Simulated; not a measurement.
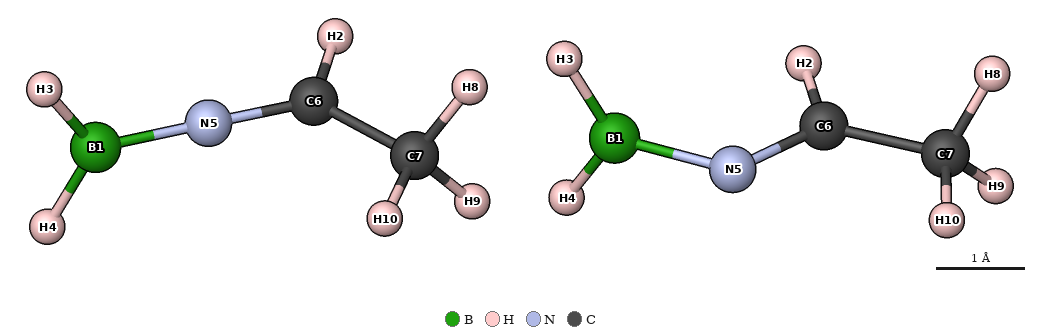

Two geometries of C2H6BN, drawn at one scale. One is the start of a relaxation, the other its converged end. Style: ball-and-stick. Shown at a tilt.

Level of theory: UKS LDA/def2-SVP. (collinear spin; force threshold 0.03 eV/Å; at most 50 steps)

### Which geometry has the lower energy?

The left one is the relaxed one. The run was meant to prepare an end point of a later path (reaction) calculation, from a guessed geometry; whether the relaxed structure still is that end point isn't judged here. The energy falls by 0.821 eV in 8 geometry steps. The largest force component goes from 2.7 to 0.015 eV/Å. The largest move after the best rigid fit is that of N5, 0.78 Å. By element the largest moves are N 0.78 Å, H 0.74 Å, C 0.43 Å, B 0.16 Å. Near-neighbour distances that change, for instance: B1–N5 1.459 → 1.348 Å, H2–C6 1.089 → 1.119 Å, N5–C6 1.267 → 1.254 Å, C6–C7 1.475 → 1.485 Å. Bond angles that change, for instance: B1–N5–C6 123.3° → 179.5°, H2–C6–N5 112.2° → 118.8°, H2–C6–C7 121.8° → 116.4°. The run took 6 s on 2 threads of INTEL(R) XEON(R) PLATINUM 8581C CPU @ 2.10GHz (Emerald Rapids), on a shared host, peak memory 0.15 GiB.
